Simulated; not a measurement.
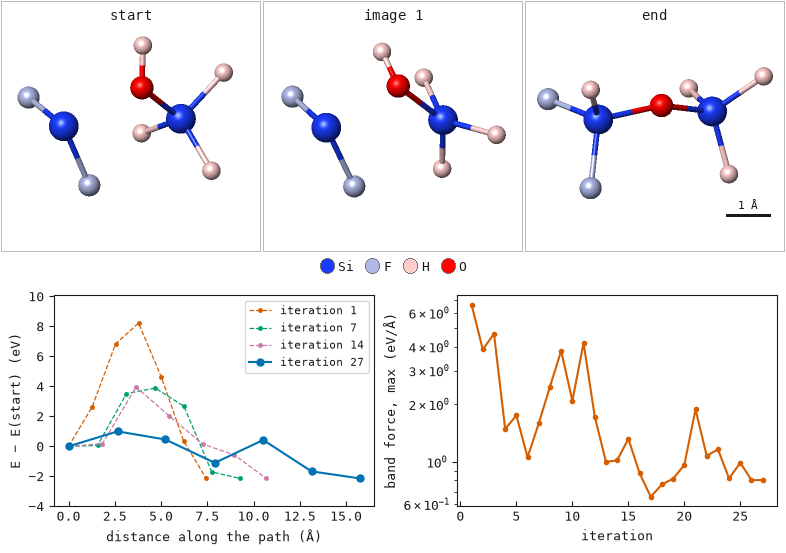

A nudged-elastic-band calculation for Si$_{2}$H$_{4}$OF$_{2}$. Images are numbered from 0 (start) to 6 (end). The plot follows the band through its iterations. Style: ball-and-stick. Shown at a tilt.

Level of theory: RKS PBE0-D4/def2-SVP.

The input:
```yaml
crystal:
  periodic: [false, false, false]
  atoms:
    - {symbol: Si, position_ang: [-1.470956, -1.548536, 0.206362]}
    - {symbol: F, position_ang: [0.011448, -1.822427, 0.847958]}
    - {symbol: F, position_ang: [-1.104188, -1.748138, -1.365472]}
    - {symbol: H, position_ang: [-1.350333, 1.013482, -0.449600]}
    - {symbol: O, position_ang: [-0.798819, 0.438675, 0.089179]}
    - {symbol: Si, position_ang: [0.862254, 0.814394, 0.156841]}
    - {symbol: H, position_ang: [0.934217, 2.236026, -0.264054]}
    - {symbol: H, position_ang: [1.296683, 0.656247, 1.556177]}
    - {symbol: H, position_ang: [1.619593, -0.039524, -0.777492]}
basis:
  gaussian: {orbitals: def2-SVP}
hamiltonian: {xc: pbe0, dispersion: d4}
neb:
  images: 5
  climbing: true
  max_iterations: 30
  initial_path: idpp
  final_atoms:
    - {symbol: Si, position_ang: [-1.271152, -0.908855, 0.007704]}
    - {symbol: F, position_ang: [-1.080780, -1.702421, 1.362828]}
    - {symbol: F, position_ang: [-0.937815, -1.921606, -1.160881]}
    - {symbol: H, position_ang: [1.062220, 2.479146, -0.143254]}
    - {symbol: O, position_ang: [-0.268610, 0.336343, -0.044702]}
    - {symbol: Si, position_ang: [1.230631, 1.012781, -0.018980]}
    - {symbol: H, position_ang: [-2.662980, -0.470523, -0.108771]}
    - {symbol: H, position_ang: [1.900773, 0.682807, 1.262077]}
    - {symbol: H, position_ang: [2.027613, 0.492528, -1.156121]}
```

Run as
```bash
dft run in.yaml --threads 4 --pin off --events-out ev --progress --plain --max-ram 9574MiB
```

### Did the band converge, and can the barrier be trusted?

The result isn't final. The run hit its time limit after 27 iterations, unconverged. The largest component of the band force went from 6.6 to 0.8 eV/Å. The barrier read from it is provisional: over the last two iterations the highest image moved from 1.30 eV to 1.00 eV. The largest force component is 0.97 eV/Å at the start and 0.89 eV/Å at the end; unless such forces sit on atoms held in place, that end is no minimum, and the barrier measured from it can be far off. The settings are unsound (end atoms swapped), so the numbers of this run aren't to be trusted. The first iteration put the highest image at 8.22 eV. Forward barrier 1.00 eV, backward barrier 3.14 eV, with image 1 at the top; the reaction energy is −2.14 eV. The profile has 2 maxima (images 1, 4) with a dip at image 3 (−1.10 eV), which on an unconverged band is provisional.

Cost: 2.5 min on 4 threads of Arm Neoverse V2 (shared host).
